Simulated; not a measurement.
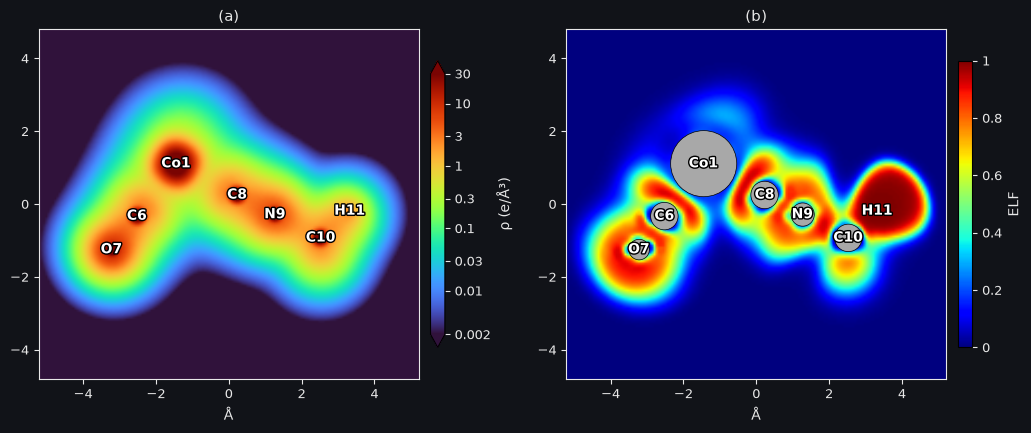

*C4H3CoN2O3 (Co(NO)(CO)2(CNMe)) (triplet). (a) total electron density; (b) ELF on the plane of atoms C6, Co1 and C8. Grey discs cover the atomic cores in the ELF map.*

Geometry: r2SCAN-D4/def2-SVP; ⟨S²⟩ = 2.12, above the pure value of 2.00.

Method: UKS PBE0-D4/def2-TZVP.

```xyz
13

Co    0.6998    1.2825    0.6369
N     0.5210    0.9965    2.4058
O     0.8109    1.5275    3.4182
C     2.3182    1.1245   -0.1345
O     3.3548    1.0302   -0.6269
C    -0.2796    2.5507   -0.1820
O    -0.9016    3.3642   -0.7087
C    -0.1384   -0.2545   -0.0476
N    -0.6654   -1.2155   -0.4732
C    -1.3010   -2.3682   -0.9710
H    -0.7390   -3.2690   -0.6795
H    -1.3568   -2.3266   -2.0696
H    -2.3228   -2.4425   -0.5679
```

### What does the map show?

The plane passes through Co, C, O, N and H nuclei. C–O (1.15 Å): ρ at the midpoint is about 4 e/Å³; the ELF peaks at about 0.85 between the atoms: a short, multiple covalent bond. C–N (1.18 Å): ρ is about 3.4 e/Å³ halfway; the ELF peaks at about 0.85 between the atoms (a multiple bond). C–Co (1.80 Å): ρ at the midpoint is about 0.97 e/Å³; the ELF peaks at about 0.90 in the valence shell of C, 0.6 Å from its nucleus, and is about 0.25 at the midpoint. C–H (1.10 Å): the density is about 2 e/Å³ at the midpoint; the ELF climbs to about 1 towards the hydrogen, as it does in any bond to H: a covalent bond by its length. C–Co (1.88 Å): ρ at the midpoint is about 0.79 e/Å³; the ELF peaks at about 0.95 in the valence shell of C, 0.6 Å from its nucleus, and is about 0.25 at the midpoint. The ELF also peaks beside O7, away from the bonds: non-bonding electrons, paired or unpaired.

Cost: the PBE0-D4/def2-TZVP single point behind this (13 atoms in its input) needed 25 s of wall time on 4 threads of Arm Neoverse V1. The command was `dft run in.yaml --threads 4 --pin off --events-out ev --progress --plain --max-ram 4787MiB`. The host was shared with other jobs. The program was a development build.
